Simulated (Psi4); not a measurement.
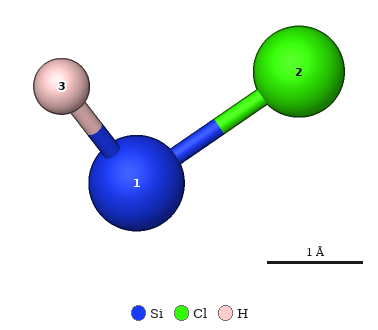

The structure as given in the input (ball-and-stick view, seen at an oblique angle; atoms are numbered from 1 in the order of the input). Bond lengths as drawn: Cl–Si 2.08 Å and H–Si 1.53 Å.

## Single-point calculation of SiHCl

- system: SiHCl, multiplicity 3, SMILES [SiH]Cl
- method: MP3/cc-pVTZ, UHF (Psi4 1.11)

The geometry is that of the parent species in another charge or spin state. The geometry comes from this level: PBE0-D4/def2-TZVP.

### Output
```
Psi4 1.11 release

   => Loading Basis Set <=

    Name: CC-PVTZ
    Role: ORBITAL
    Keyword: BASIS

         ---------------------------------------------------------
                                   SCF
                              UHF Reference
                        1 Threads,   2098 MiB Core
         ---------------------------------------------------------

  ==> Geometry <==

    Molecular point group: c1
    Full point group: C1

    Geometry (in Bohr), charge = 0, multiplicity = 3:

       Center              X                  Y                   Z               Mass
    ------------   -----------------  -----------------  -----------------  -----------------
         SI          -1.036136830000     1.078976930000    -0.442025840000    27.976926534650
         CL           2.410194490000     0.666733170000     1.391273060000    34.968852682000
         H           -1.374076560000    -1.745710100000    -0.949247230000     1.007825032230

  Running in c1 symmetry.

  Rotational constants: A =      1.27406  B =      0.19229  C =      0.16707 [cm^-1]
  Rotational constants: A =  38195.30606  B =   5764.62788  C =   5008.69102 [MHz]
  Nuclear repulsion =   68.835516131216565

  Charge       = 0
  Multiplicity = 3
  Electrons    = 32
  Nalpha       = 17
  Nbeta        = 15

  ==> Algorithm <==

  SCF Algorithm Type is PK.
  DIIS enabled.
  MOM disabled.
  Fractional occupation disabled.
  Guess Type is SAD.
  Energy threshold   = 1.00e-09
  Density threshold  = 1.00e-08
  Integral threshold = 1.00e-12

  ==> Primary Basis <==

  Basis Set: CC-PVTZ
    Blend: CC-PVTZ
    Number of shells: 30
    Number of basis functions: 82
    Number of Cartesian functions: 93
    Spherical Harmonics?: true
    Max angular momentum: 3

  ==> Integral Setup <==

  Using in-core PK algorithm.
   Calculation information:
      Number of atoms:                   3
      Number of AO shells:              30
      Number of primitives:            128
      Number of atomic orbitals:        93
      Number of basis functions:        82

      Integral cutoff                 1.00e-12
      Number of threads:                 1

  Performing in-core PK
  Using 11583812 doubles for integral storage.
  We computed 108280 shell quartets total.
  Whereas there are 108345 unique shell quartets.

  ==> DiskJK: Disk-Based J/K Matrices <==

    J tasked:                  Yes
    K tasked:                  Yes
    wK tasked:                  No
    Memory [MiB]:             1573
    Schwarz Cutoff:          1E-12

  Minimum eigenvalue in the overlap matrix is 4.7490482071E-03.
  Reciprocal condition number of the overlap matrix is 1.1158565102E-03.
    Using symmetric orthogonalization.

  ==> Pre-Iterations <==

  SCF Guess: Superposition of Atomic Densities via on-the-fly atomic UHF (no occupation information).

   -------------------------
    Irrep   Nso     Nmo
   -------------------------
     A         82      82
   -------------------------
    Total      82      82
   -------------------------

  ==> Iterations <==

                        Total Energy        Delta E     RMS |[F,P]|

   @UHF iter SAD:  -748.52559974377459   -7.48526e+02   0.00000e+00
   @UHF iter   1:  -748.97272457911993   -4.47125e-01   2.22005e-03 ADIIS/DIIS
   @UHF iter   2:  -748.99721224018072   -2.44877e-02   8.00525e-04 ADIIS/DIIS
   @UHF iter   3:  -749.00144706522633   -4.23483e-03   3.42125e-04 ADIIS/DIIS
   @UHF iter   4:  -749.00284026435668   -1.39320e-03   1.14285e-04 ADIIS/DIIS
   @UHF iter   5:  -749.00308067560047   -2.40411e-04   4.56853e-05 DIIS
   @UHF iter   6:  -749.00312497389723   -4.42983e-05   1.70845e-05 DIIS
   @UHF iter   7:  -749.00313093820489   -5.96431e-06   7.76067e-06 DIIS
   @UHF iter   8:  -749.00313209666569   -1.15846e-06   3.98595e-06 DIIS
   @UHF iter   9:  -749.00313249914734   -4.02482e-07   1.80665e-06 DIIS
   @UHF iter  10:  -749.00313259634595   -9.71986e-08   7.17380e-07 DIIS
   @UHF iter  11:  -749.00313261051167   -1.41657e-08   2.87751e-07 DIIS
   @UHF iter  12:  -749.00313261245242   -1.94075e-09   1.09018e-07 DIIS
   @UHF iter  13:  -749.00313261267911   -2.26692e-10   4.59024e-08 DIIS
   @UHF iter  14:  -749.00313261271378   -3.46745e-11   2.03949e-08 DIIS
   @UHF iter  15:  -749.00313261272231   -8.52651e-12   7.88875e-09 DIIS
  Energy and wave function converged.

  ==> Post-Iterations <==

   @Spin Contamination Metric:   8.480458348E-03
   @S^2 Expected:                2.000000000E+00
   @S^2 Observed:                2.008480458E+00
   @S   Expected:                1.000000000E+00
   @S   Observed:                1.000000000E+00

    Orbital Energies [Eh]
    ---------------------

    Alpha Occupied:

       1A   -104.830485     2A    -68.850123     3A    -10.556696
       4A     -8.024516     5A     -8.022893     6A     -8.021552
       7A     -6.195179     8A     -4.307006     9A     -4.301010
      10A     -4.294447    11A     -1.100211    12A     -0.719985
      13A     -0.533113    14A     -0.495205    15A     -0.490040
      16A     -0.422484    17A     -0.308213

    Alpha Virtual:

      18A      0.088707    19A      0.139614    20A      0.249580
      21A      0.288152    22A      0.299547    23A      0.318495
      24A      0.321945    25A      0.344250    26A      0.358770
      27A      0.370368    28A      0.425382    29A      0.511600
      30A      0.517671    31A      0.558842    32A      0.642345
      33A      0.661222    34A      0.690148    35A      0.780757
      36A      0.791256    37A      0.833127    38A      0.930848
      39A      0.993746    40A      1.091539    41A      1.141532
      42A      1.158743    43A      1.159350    44A      1.160668
      45A      1.197030    46A      1.288343    47A      1.327457
      48A      1.343778    49A      1.398157    50A      1.457211
      51A      1.472448    52A      1.531921    53A      1.689083
      54A      2.265236    55A      2.265749    56A      2.281035
      57A      2.313939    58A      2.321491    59A      2.362307
      60A      2.390407    61A      2.410697    62A      2.411504
      63A      2.466087    64A      2.478200    65A      2.549297
      66A      2.594338    67A      2.595873    68A      2.658487
      69A      2.805619    70A      2.818250    71A      2.840896
      72A      3.236899    73A      3.549292    74A      3.566801
      75A      3.777723    76A      3.821982    77A      3.969468
      78A      4.188342    79A      4.189570    80A      4.258407
      81A      4.910121    82A      5.314800

    Beta Occupied:

       1A   -104.828553     2A    -68.837859     3A    -10.554686
       4A     -8.021457     5A     -8.018863     6A     -8.018630
       7A     -6.176503     8A     -4.287286     9A     -4.279706
      10A     -4.274463    11A     -1.084223    12A     -0.627764
      13A     -0.495862    14A     -0.467943    15A     -0.455333

    Beta Virtual:

      16A     -0.016661    17A      0.074429    18A      0.132464
      19A      0.185856    20A      0.282350    21A      0.333346
      22A      0.358063    23A      0.362346    24A      0.373267
      25A      0.388627    26A      0.407011    27A      0.448565
      28A      0.465808    29A      0.518998    30A      0.527913
      31A      0.587738    32A      0.667144    33A      0.674839
      34A      0.713960    35A      0.796115    36A      0.817560
      37A      0.855544    38A      0.968314    39A      1.021019
      40A      1.119367    41A      1.179170    42A      1.189911
      43A      1.201355    44A      1.204771    45A      1.241840
      46A      1.328123    47A      1.364828    48A      1.371702
      49A      1.441645    50A      1.487127    51A      1.507933
      52A      1.554192    53A      1.699848    54A      2.270254
      55A      2.270912    56A      2.317130    57A      2.317949
      58A      2.335111    59A      2.376478    60A      2.416104
      61A      2.416614    62A      2.437143    63A      2.473230
      64A      2.485899    65A      2.555542    66A      2.601338
      67A      2.601777    68A      2.680468    69A      2.815412
      70A      2.826142    71A      2.855014    72A      3.249932
      73A      3.561300    74A      3.579178    75A      3.793687
      76A      3.834556    77A      3.978786    78A      4.204834
      79A      4.204970    80A      4.271426    81A      4.921262
      82A      5.318811

    Final Occupation by Irrep:
              A
    DOCC [    15 ]
    SOCC [     2 ]
    NA   [    17 ]
    NB   [    15 ]

  @UHF Final Energy:  -749.00313261272231

   => Energetics <=

    Nuclear Repulsion Energy =             68.8355161312165649
    One-Electron Energy =               -1173.7750071037301041
    Two-Electron Energy =                 355.9363583597913134
    Total Energy =                       -749.0031326127223110

  UHF NO Occupations:
  HONO-2 :   15  A 1.9972784
  HONO-1 :   16  A 1.0000000
  HONO-0 :   17  A 1.0000000
  LUNO+0 :   18  A 0.0027216
  LUNO+1 :   19  A 0.0005971
  LUNO+2 :   20  A 0.0005153
  LUNO+3 :   21  A 0.0003576

Computation Completed

Properties will be evaluated at   0.000000,   0.000000,   0.000000 [a0]

Properties computed using the SCF density matrix

 Multipole Moments:

 ------------------------------------------------------------------------------------
     Multipole            Electronic (a.u.)      Nuclear  (a.u.)        Total (a.u.)
 ------------------------------------------------------------------------------------

 L = 1.  Multiply by 2.5417464519 to convert [e a0] to [Debye]
 Dipole X            :        -25.7143107           25.0933142           -0.6209966
 Dipole Y            :        -24.4945311           24.6944308            0.1998997
 Dipole Z            :        -16.8300196           16.5140330           -0.3159865
 Magnitude           :                                                    0.7248752

 ------------------------------------------------------------------------------------

	total time  =         25 seconds =       0.42 minutes
 MINTS: Wrapper to libmints.

   Calculation information:
      Number of threads:                 1
      Number of atoms:                   3
      Number of AO shells:              30
      Number of SO shells:              30
      Number of primitives:            128
      Number of atomic orbitals:        93
      Number of basis functions:        82

      Number of irreps:                  1
      Integral cutoff                 1.00e-12
      Number of functions per irrep: [  82 ]

 OEINTS: Overlap, kinetic, potential, dipole, and quadrupole integrals
         stored in file 35.

      Computing two-electron integrals...done
      Computed 5469233 non-zero two-electron integrals.
        Stored in file 33.

  Module OCC Options:
  ----------------------------------------------------------------------------
  ACTIVE                        => (empty)
  BASIS_RELATIVISTIC            => (empty)
  BENCH                         => (empty)
  CACHELEVEL                    => (empty)
  CCL_ENERGY                    => (empty)
  CC_MAXITER                    => (empty)
  CC_TYPE                       => (empty)
  CEPA_OS_SCALE                 => (empty)
  CEPA_SOS_SCALE                => (empty)
  CEPA_SS_SCALE                 => (empty)
  CEPA_TYPE                     => (empty)
  CI_TYPE                       => (empty)
  CUBEPROP_BASIS_FUNCTIONS      => (empty)
  CUBEPROP_FILEPATH             => (empty)
  CUBEPROP_ISOCONTOUR_THRESHOLD => (empty)
  CUBEPROP_ORBITALS             => (empty)
  CUBEPROP_TASKS                => (empty)
  CUBIC_BASIS_TOLERANCE         => (empty)
  CUBIC_BLOCK_MAX_POINTS        => (empty)
  CUBIC_GRID_OVERAGE            => (empty)
  CUBIC_GRID_SPACING            => (empty)
  CUTOFF                        => (empty)
  DDX                           => (empty)
  DEBUG                         => (empty)
  DERTYPE                       => (empty)
  DF_BASIS_CC                   => (empty)
  DIE_IF_NOT_CONVERGED          => (empty)
  DIIS_MAX_VECS                 => (empty)
  DIIS_MIN_VECS                 => (empty)
  DKH_ORDER                     => (empty)
  DOCC                          => (empty)
  DO_DIIS                       => (empty)
  DO_LEVEL_SHIFT                => (empty)
  DO_SCS                        => (empty)
  DO_SOS                        => (empty)
  E3_SCALE                      => (empty)
  EA_POLES                      => (empty)
  EKT_EA                        => (empty)
  EKT_IP                        => (empty)
  EP_EA_POLES                   => (empty)
  EP_IP_POLES                   => (empty)
  EP_MAXITER                    => (empty)
  EXTERNAL_POTENTIAL_SYMMETRY   => (empty)
  E_CONVERGENCE                 => 1e-09           !
  FREEZE_CORE                   => (empty)
  FREEZE_CORE_POLICY            => (empty)
  FROZEN_DOCC                   => (empty)
  FROZEN_UOCC                   => (empty)
  INTEGRAL_PACKAGE              => (empty)
  IP_POLES                      => (empty)
  LEVEL_SHIFT                   => (empty)
  LITERAL_CFOUR                 => (empty)
  LS_THC_BASIS_TOLERANCE        => (empty)
  LS_THC_DF                     => (empty)
  LS_THC_PRUNING_SCHEME         => (empty)
  LS_THC_RADIAL_POINTS          => (empty)
  LS_THC_SPHERICAL_POINTS       => (empty)
  LS_THC_S_EPSILON              => (empty)
  LS_THC_WEIGHTS_TOLERANCE      => (empty)
  MAT_NUM_COLUMN_PRINT          => (empty)
  MAX_MOGRAD_CONVERGENCE        => (empty)
  MAX_RADIAL_MOMENT             => (empty)
  MBIS_D_CONVERGENCE            => (empty)
  MBIS_MAXITER                  => (empty)
  MBIS_PRUNING_SCHEME           => (empty)
  MBIS_RADIAL_POINTS            => (empty)
  MBIS_SPHERICAL_POINTS         => (empty)
  MOGRAD_DAMPING                => (empty)
  MOLDEN_WITH_VIRTUAL           => (empty)
  MO_MAXITER                    => (empty)
  MO_READ                       => (empty)
  MO_STEP_MAX                   => (empty)
  MO_WRITE                      => (empty)
  MP2_OS_SCALE                  => (empty)
  MP2_SOS_SCALE                 => (empty)
  MP2_SOS_SCALE2                => (empty)
  MP2_SS_SCALE                  => (empty)
  MP2_TYPE                      => (empty)
  MP_TYPE                       => CONV            !
  NAT_ORBS                      => (empty)
  NUM_FROZEN_DOCC               => 10              !
  NUM_FROZEN_UOCC               => (empty)
  NUM_GPUS                      => (empty)
  OCC_ORBS_PRINT                => (empty)
  OEPROP                        => (empty)
  OPT_METHOD                    => (empty)
  ORBITAL_OPTIMIZER_PACKAGE     => (empty)
  ORB_OPT                       => FALSE           !
  ORB_RESP_SOLVER               => (empty)
  ORTH_TYPE                     => (empty)
  OS_SCALE                      => (empty)
  PARENT_SYMMETRY               => (empty)
  PCG_BETA_TYPE                 => (empty)
  PCG_CONVERGENCE               => (empty)
  PCG_MAXITER                   => (empty)
  PCM                           => (empty)
  PE                            => (empty)
  PRINT                         => (empty)
  PRINT_NOONS                   => (empty)
  PROPERTIES                    => (empty)
  PROPERTIES_ORIGIN             => (empty)
  PUREAM                        => TRUE            !
  QC_MODULE                     => (empty)
  RAS1                          => (empty)
  RAS2                          => (empty)
  RAS3                          => (empty)
  RAS4                          => (empty)
  RELATIVISTIC                  => (empty)
  RELAXED                       => (empty)
  REMP_A                        => (empty)
  RESTRICTED_DOCC               => (empty)
  RESTRICTED_UOCC               => (empty)
  RMS_MOGRAD_CONVERGENCE        => (empty)
  R_CONVERGENCE                 => (empty)
  SCF_TYPE                      => PK              !
  SCREENING                     => (empty)
  SCS_TYPE                      => (empty)
  SOCC                          => (empty)
  SOS_TYPE                      => (empty)
  SPIN_SCALE_TYPE               => NONE            !
  SS_SCALE                      => (empty)
  SYMMETRIZE                    => (empty)
  TPDM_ABCD_TYPE                => (empty)
  WFN                           => (empty)
  WFN_TYPE                      => OMP3            !
  WRITER_FILE_LABEL             => (empty)
  ZORA_BASIS_TOLERANCE          => (empty)
  ZORA_NR_DEBUG                 => (empty)
  ZORA_PRUNING_SCHEME           => (empty)
  ZORA_RADIAL_POINTS            => (empty)
  ZORA_SPHERICAL_POINTS         => (empty)

 ==============================================================================
 ==============================================================================
 ==============================================================================

                             MP3

 ==============================================================================
 ==============================================================================
 ==============================================================================

	MO spaces per irreps...

	IRREP   FC   AOCC  BOCC  AVIR    BVIR  FV
	==========================================
	   A    10     7     5    65     67     0
	==========================================

	Computing MP2 energy using SCF MOs (Canonical MP2)...
	==============================================================================
	Nuclear Repulsion Energy (a.u.)    :    68.83551613121656
	SCF Energy (a.u.)                  :  -749.00313261272231
	REF Energy (a.u.)                  :  -749.00313261272231
	Alpha-Alpha Contribution (a.u.)    :    -0.03847200755907
	Alpha-Beta Contribution (a.u.)     :    -0.20170031276167
	Beta-Beta Contribution (a.u.)      :    -0.02742238521361
	Scaled_SS Correlation Energy (a.u.):    -0.02196479759089
	Scaled_OS Correlation Energy (a.u.):    -0.24204037531400
	SCS-MP2 Total Energy (a.u.)        :  -749.26713778562714
	SOS-MP2 Total Energy (a.u.)        :  -749.26534301931247
	SCSN-MP2 Total Energy (a.u.)       :  -749.11910674400224
	SCS-MP2-VDW Total Energy (a.u.)    :  -749.29425620944357
	SOS-PI-MP2 Total Energy (a.u.)     :  -749.28551305058863
	MP2 Correlation Energy (a.u.)      :    -0.26759470553434
	MP2 Total Energy (a.u.)            :  -749.27072731825660
	==============================================================================

	Computing MP3 energy using SCF MOs (Canonical MP3)...
	==============================================================================
	Nuclear Repulsion Energy (a.u.)    :    68.83551613121656
	SCF Energy (a.u.)                  :  -749.00313261272231
	REF Energy (a.u.)                  :  -749.00313261272231
	Alpha-Alpha Contribution (a.u.)    :    -0.04016318198154
	Alpha-Beta Contribution (a.u.)     :    -0.22800982711103
	Beta-Beta Contribution (a.u.)      :    -0.02725082015337
	MP2.5 Correlation Energy (a.u.)    :    -0.28150926739011
	MP2.5 Total Energy (a.u.)          :  -749.28464188011242
	SCS-MP3 Total Energy (a.u.)        :  -749.27409506655499
	3rd Order Energy (a.u.)            :    -0.02782912371163
	MP3 Correlation Energy (a.u.)      :    -0.29542382924594
	MP3 Total Energy (a.u.)            :  -749.29855644196823
	==============================================================================

	total time  =         15 seconds =       0.25 minutes

    Psi4 run time: 0:00:56.69
```

### File result.json
```
{
 "driver": "energy",
 "model": {
  "method": "mp3",
  "basis": "cc-pVTZ"
 },
 "success": true,
 "return_result": -749.2985564419682,
 "properties": {
  "calcinfo_nbasis": 82,
  "calcinfo_nmo": 82,
  "calcinfo_nalpha": 17,
  "calcinfo_nbeta": 15,
  "calcinfo_natom": 3,
  "nuclear_repulsion_energy": 68.83551613121656,
  "return_energy": -749.2985564419682,
  "scf_one_electron_energy": -1173.77500710373,
  "scf_two_electron_energy": 355.9363583597913,
  "scf_dipole_moment": [-0.6209965787414795, 0.1998996843183427, -0.315986535264166],
  "scf_total_energy": -749.0031326127223,
  "scf_iterations": 15,
  "mp2_same_spin_correlation_energy": -0.06589439277267524,
  "mp2_opposite_spin_correlation_energy": -0.20170031276166667,
  "mp2_singles_energy": 0.0,
  "mp2_doubles_energy": -0.2675947055343419,
  "mp2_correlation_energy": -0.2675947055342931,
  "mp2_total_energy": -749.2707273182566
 }
}
```

The run was set up as follows.

### The input (clhsi.json)
```
{
  "schema_name": "qcschema_input",
  "schema_version": 1,
  "molecule": {
    "schema_name": "qcschema_molecule",
    "schema_version": 2,
    "symbols": ["Si", "Cl", "H"],
    "geometry": [-1.03613683, 1.07897693, -0.44202584, 2.41019449, 0.66673317, 1.39127306, -1.37407656, -1.7457101, -0.94924723],
    "molecular_charge": 0,
    "molecular_multiplicity": 3,
    "fix_symmetry": "c1",
    "fix_com": true,
    "fix_orientation": true
  },
  "driver": "energy",
  "model": {
    "method": "mp3",
    "basis": "cc-pVTZ"
  },
  "keywords": {
    "reference": "uhf",
    "puream": true,
    "e_convergence": 1e-09,
    "d_convergence": 1e-08,
    "scf_type": "pk",
    "num_frozen_docc": 10,
    "maxiter": 100,
    "mp_type": "conv"
  }
}
```

Run as:
```bash
psi4 --qcschema clhsi.json -n 1 --memory 2200MB
```

### Results in brief

```csv
quantity,value
outcome,converged
total energy,−749.298556 hartree
SCF energy,−749.003133 hartree
MP2 energy,−749.270727 hartree
correlation energy,−0.295424 hartree
basis functions,82
⟨S²⟩,2.008
hardware,"1 thread of Intel Xeon @ 2.50GHz (Skylake/Cascade Lake), 189 GiB of memory available, shared host"
wall time,60 s
peak memory,0.53 GiB
```
